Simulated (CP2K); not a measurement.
# One shape, several levels: CH7BOSi (SMILES CBO[SiH3])

We compute a comparison of 3 runs (AM1, PM3, PM6) of CH7BOSi. 

Program for the calculation: CP2K 2026.2.

## Step 1: The structure to begin with

CH7BOSi: 11 atoms, total charge 0, spin state singlet. As SMILES, `CBO[SiH3]`. The shape is that of a GFN2-xTB optimisation. This is one conformer, not always the lowest.

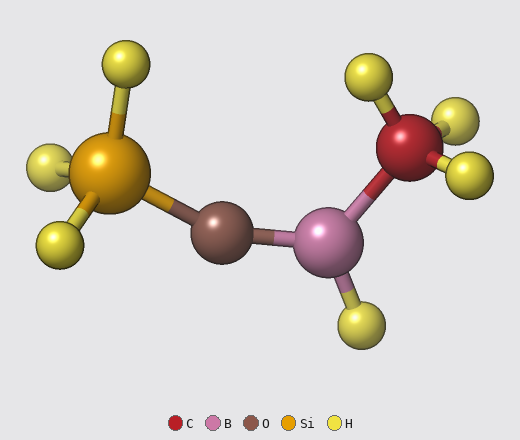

The structure, seen from a chosen angle (carbon red, boron pink, oxygen brown, silicon amber, hydrogen yellow).

## Step 2: A single-point energy at AM1 (run 1)

Input file job.inp:

```
&GLOBAL
 PROJECT job
 RUN_TYPE ENERGY
 PRINT_LEVEL MEDIUM
&END GLOBAL
&FORCE_EVAL
 METHOD QUICKSTEP
 &DFT
  CHARGE 0
  MULTIPLICITY 1
  &QS
   METHOD AM1
   EPS_DEFAULT 1.0E-10
   &SE
    &COULOMB
     CUTOFF [angstrom] 50
     RC_RANGE [angstrom] 0
    &END COULOMB
    &EXCHANGE
     CUTOFF [angstrom] 50
     RC_RANGE [angstrom] 0
    &END EXCHANGE
   &END SE
  &END QS
  # no periodic images
  &POISSON
   PERIODIC NONE
   POISSON_SOLVER ANALYTIC
  &END POISSON
  &SCF
   SCF_GUESS ATOMIC
   EPS_SCF 1.0E-06
   MAX_SCF 25
   &OT ON
    MINIMIZER SD
    PRECONDITIONER FULL_SINGLE_INVERSE
    STEPSIZE 0.02
   &END OT
   &OUTER_SCF
    EPS_SCF 1.0E-06
    MAX_SCF 3
   &END OUTER_SCF
  &END SCF
  # extra output
  &PRINT
   &MOMENTS
    PERIODIC F
    REFERENCE COM
    MAX_MOMENT 1
   &END MOMENTS
   &MO_CUBES
    NLUMO 1
    NHOMO -1
    WRITE_CUBE F
   &END MO_CUBES
   &HIRSHFELD OFF
   &END HIRSHFELD
  &END PRINT
 &END DFT
 &SUBSYS
  # vacuum box
  &CELL
   ABC [angstrom] 10.3 12.9 12.4
   PERIODIC NONE
  &END CELL
  &COORD
   C      5.428600     8.246750     5.557590
   B      5.081390     6.766770     5.100720
   O      5.100160     5.749260     5.939220
   Si     5.297070     5.007790     7.356910
   H      5.716160     8.309850     6.604000
   H      4.572670     8.901960     5.404770
   H      6.237640     8.660400     4.958250
   H      4.788300     6.540870     3.978690
   H      6.320750     3.998040     7.091870
   H      3.979250     4.451980     7.658400
   H      5.729380     5.920130     8.421310
  &END COORD
 &END SUBSYS
&END FORCE_EVAL
```

Launch:

```
OMP_NUM_THREADS=1 cp2k.psmp job.inp > job.out
```

The program printed:

```text
CP2K| version string:                                       CP2K version 2026.2
[...]
 GLOBAL| Method name                                                        CP2K
[...]
 GLOBAL| Run type                                                         ENERGY
[...]
                             - Atoms:                                         11
[...]
                             - Spherical basis functions:                     23
[...]
 Number of electrons:                                                         24
[...]
     1 OT SD       0.20E-01    0.0     0.31022327       -21.2676581024 -2.13E+01
[...]
     1 OT SD       0.20E-01    0.0     0.00000081       -25.6946765066 -4.73E-11
  *** SCF run converged in     1 steps ***
  Core-core repulsion energy [eV]:                           1409.53073226955667
  Core Hamiltonian energy [eV]:                             -1087.63575519399706
  Two-electron integral energy [eV]:                        -2042.16536513406845
  Electronic energy [eV]:                                   -2108.71843776103105
  Total energy [eV]:                                         -699.18770549147462
  Atomic reference energy [eV]:                               695.80276169177750
  Heat of formation [kcal/mol]:                               -78.05866458578018
[...]
 SE_DIPOLE| Moment [Debye]         -0.19773140      -0.02156854      -0.89234245
 SE_DIPOLE| Derivative [a.u.]       0.00000000       0.00000000       0.00000000
 *** WARNING in qs_scf_post_se.F:140 :: Printing of MO cube files not ***
 *** implemented for Semi-Empirical method.                           ***
 ENERGY| Total FORCE_EVAL ( QS ) energy [hartree]            -25.694676506612609
[...]
```

Wall time 3 s (1 thread of Intel Xeon Platinum 8259CL at 2.50GHz (Skylake/Cascade Lake), shared host); peak memory 0.19 GiB.

## Step 3: Energy and forces at PM3 (run 2)

Input file calc.py:

```python
import numpy as np
from ase import Atoms
from ase.calculators.cp2k import CP2K

atoms = Atoms(['C', 'B', 'O', 'Si', 'H', 'H', 'H', 'H', 'H', 'H', 'H'],
              positions=[(0.133020, 1.650950, -0.630750),
                         (-0.214190, 0.170970, -1.087620),
                         (-0.195420, -0.846540, -0.249120),
                         (0.001490, -1.588010, 1.168570),
                         (0.420580, 1.714050, 0.415660),
                         (-0.722910, 2.306160, -0.783570),
                         (0.942060, 2.064600, -1.230090),
                         (-0.507280, -0.054930, -2.209650),
                         (1.025170, -2.597760, 0.903530),
                         (-1.316330, -2.143820, 1.470060),
                         (0.433800, -0.675670, 2.232970)])
atoms.set_cell([10.3, 12.9, 12.4])
atoms.center()
template = """
&FORCE_EVAL
    METHOD QS
    &DFT
        &QS
            METHOD PM3
            EPS_DEFAULT 1.0E-10
            &SE
                &COULOMB
                    CUTOFF [angstrom] 50
                    RC_RANGE [angstrom] 0
                &END COULOMB
                &EXCHANGE
                    CUTOFF [angstrom] 50
                    RC_RANGE [angstrom] 0
                &END EXCHANGE
            &END SE
        &END QS
        &POISSON
            PERIODIC NONE
            POISSON_SOLVER ANALYTIC
        &END POISSON
        ! SCF settings
        &SCF
            SCF_GUESS ATOMIC
            EPS_SCF 1.0E-06
            MAX_SCF 100
            ADDED_MOS 2
            LEVEL_SHIFT 0.3
            &DIAGONALIZATION
                ALGORITHM STANDARD
            &END DIAGONALIZATION
            &MIXING
                METHOD DIRECT_P_MIXING
                ALPHA 0.4
            &END MIXING
        &END SCF
        ! extra output
        &PRINT
            &MOMENTS
                PERIODIC F
                REFERENCE COM
                MAX_MOMENT 1
            &END MOMENTS
            &MO ON
                ENERGIES T
                OCCUPATION_NUMBERS T
                NDIGITS 6
                &EACH
                    QS_SCF 0
                &END EACH
                ADD_LAST NUMERIC
            &END MO
            &HIRSHFELD OFF
            &END HIRSHFELD
        &END PRINT
    &END DFT
    &SUBSYS
    &END SUBSYS
&END FORCE_EVAL
"""
calc = CP2K(command="cp2k.psmp -s", label="qs", inp=template, basis_set=None, basis_set_file=None, potential_file=None, pseudo_potential=None, xc=None, cutoff=None, max_scf=None, charge=None, uks=False,
            force_eval_method=None, print_level="LOW", poisson_solver=None, stress_tensor=False)
atoms.calc = calc
e = atoms.get_potential_energy()
f = atoms.get_forces()
print(f"energy = {e:.6f} eV")
print("forces (eV/angstrom):")
for s, v in zip(atoms.get_chemical_symbols(), f):
    print(f"{s:2s} {v[0]:10.5f} {v[1]:10.5f} {v[2]:10.5f}")
```

Launch:

```
OMP_NUM_THREADS=1 python calc.py
```

The program printed:

```text
energy = -652.135944 eV
forces (eV/angstrom):
C    -0.08918   -0.10785   -0.20026
B     0.30891    0.33038    1.12504
O    -0.48478    0.77951   -2.74785
Si    0.26497    0.05403    1.11450
H     0.05580   -0.08675    0.22202
H    -0.21855   -0.00794    0.00329
H     0.18287   -0.08026   -0.09686
H    -0.11869   -0.04533   -0.50201
H     0.36931   -0.57681    0.19133
H    -0.42862   -0.42745    0.38244
H     0.15796    0.16847    0.50838
```

qs.out:

```text
CP2K| version string:                                       CP2K version 2026.2
 CP2K| Input file name                                                    qs.inp

[... 16 lines left out ...]
 *** WARNING in qs_kind_types.F:2264 :: Information provided in the input ***
[... 8 lines left out ...]
 *** WARNING in qs_kind_types.F:2264 :: Information provided in the input ***
[... 85 lines left out ...]
  *** SCF run converged in    24 steps ***
[... 23 lines left out ...]
 SE_DIPOLE| Dipole type                                             non-periodic
[... 2 lines left out ...]
 SE_DIPOLE| Derivative [a.u.]       0.00000000       0.00000000       0.00000000
[... 27 lines left out ...]
 -------------------------------------------------------------------------------
```

Wall time 2 s (1 thread of Intel Xeon Platinum 8259CL at 2.50GHz (Skylake/Cascade Lake), shared host); peak memory 0.19 GiB.

## Step 4: Energy and gradient at PM6 (run 3)

Input file molecule.xyz:

```xyz
11

C      0.133020     1.650950    -0.630750
B     -0.214190     0.170970    -1.087620
O     -0.195420    -0.846540    -0.249120
Si     0.001490    -1.588010     1.168570
H      0.420580     1.714050     0.415660
H     -0.722910     2.306160    -0.783570
H      0.942060     2.064600    -1.230090
H     -0.507280    -0.054930    -2.209650
H      1.025170    -2.597760     0.903530
H     -1.316330    -2.143820     1.470060
H      0.433800    -0.675670     2.232970
```

Input file job.py:

```python
import numpy as np
from ase.io import read
from ase.calculators.cp2k import CP2K

atoms = read("molecule.xyz")
atoms.set_cell([10.3, 12.9, 12.4])
atoms.center()
inp = """
&FORCE_EVAL
 METHOD QS
 &DFT
  # Quickstep
  &QS
   METHOD PM6
   EPS_DEFAULT 1.0E-10
   &SE
    &COULOMB
     CUTOFF [angstrom] 50
     RC_RANGE [angstrom] 0
    &END COULOMB
    &EXCHANGE
     CUTOFF [angstrom] 50
     RC_RANGE [angstrom] 0
    &END EXCHANGE
   &END SE
  &END QS
  &POISSON
   PERIODIC NONE
   POISSON_SOLVER ANALYTIC
  &END POISSON
  # SCF settings
  &SCF
   SCF_GUESS ATOMIC
   EPS_SCF 1.0E-06
   MAX_SCF 25
   &OT
    MINIMIZER DIIS
    PRECONDITIONER FULL_SINGLE
    LINESEARCH GOLD
   &END OT
   &OUTER_SCF
    EPS_SCF 1.0E-06
    MAX_SCF 3
   &END OUTER_SCF
  &END SCF
  # extra output
  &PRINT
   &MOMENTS
    PERIODIC F
    REFERENCE COM
    MAX_MOMENT 1
   &END MOMENTS
   &MO_CUBES
    NLUMO 1
    NHOMO -1
    WRITE_CUBE F
   &END MO_CUBES
   &HIRSHFELD OFF
   &END HIRSHFELD
  &END PRINT
 &END DFT
 &SUBSYS
 &END SUBSYS
&END FORCE_EVAL
"""
calculator = CP2K(command="cp2k.psmp -s", label="mol", inp=inp, basis_set=None, basis_set_file=None, potential_file=None, pseudo_potential=None, xc=None, cutoff=None, max_scf=None, charge=None, uks=False,
            force_eval_method=None, print_level="LOW", poisson_solver=None, stress_tensor=False)
atoms.calc = calculator
print("E / eV:", round(atoms.get_potential_energy(), 6))
forces = atoms.get_forces()
print(np.array2string(forces, precision=5, suppress_small=True))
print("largest force / (eV/A): %.4f" % np.linalg.norm(forces, axis=1).max())
```

Launch:

```
OMP_NUM_THREADS=1 python job.py
```

The program printed:

```text
E / eV: -639.679113
[[ 0.01112 -0.26752  0.26422]
 [-0.1344   2.02098 -2.06839]
 [ 0.12949 -0.3852   0.83577]
 [ 0.08347 -0.87632  1.0018 ]
 [ 0.02878  0.00142  0.08176]
 [-0.147   -0.07848 -0.04547]
 [ 0.07264 -0.12813 -0.09972]
 [-0.03267 -0.06707 -0.10779]
 [-0.01916 -0.09194  0.12702]
 [ 0.03187 -0.10658  0.10814]
 [-0.02414 -0.02117 -0.09734]]
largest force / (eV/A): 2.8949
```

mol.out:

```text
CP2K| version string:                                       CP2K version 2026.2
 CP2K| Input file name                                                   mol.inp

[... 11 lines left out ...]
 GLOBAL| CPU model name           Intel(R) Xeon(R) Platinum 8259CL CPU @ 2.50GHz
[... 13 lines left out ...]
 *** WARNING in qs_kind_types.F:2264 :: Information provided in the input ***
[... 89 lines left out ...]
  Heat of formation [kcal/mol]:                               -97.33738231948422
[... 29 lines left out ...]
  Total energy [eV]:                                         -639.67911341930028
[... 7 lines left out ...]
 SE_DIPOLE| Dipole type                                             non-periodic
[... 4 lines left out ...]
 *** WARNING in qs_scf_post_se.F:140 :: Printing of MO cube files not ***
[... 28 lines left out ...]
 -------------------------------------------------------------------------------
```

Wall time 2.8 s (1 thread of Intel Xeon Platinum 8259CL at 2.50GHz (Skylake/Cascade Lake), shared host); peak memory 0.19 GiB.

## Step 5: All runs side by side

```
run  level      task  SCF iteration cap  solver  energy (Eh)  dipole moment (D)  heat of formation (kcal/mol)  wall time
  1    AM1    energy                 25      OT   -25.694677               0.91                         -78.1        3 s
  2    PM3  gradient                100    DIAG   -23.965556               1.57                         -86.7        2 s
  3    PM6  gradient                 25      OT   -23.507776               0.75                         -98.3      2.8 s
```

## Step 6: Outcome

| quantity | value |
| --- | --- |
| run 3: total energy | -23.50778 Eh |
| run 3: dipole moment | 0.75 D |
| run 3: heat of formation | -98.3 kcal/mol |

What this shows: The dipole moment runs from 0.75 D (PM6) to 1.57 D (PM3). All runs together took 7.8 s, the longest 3 s.
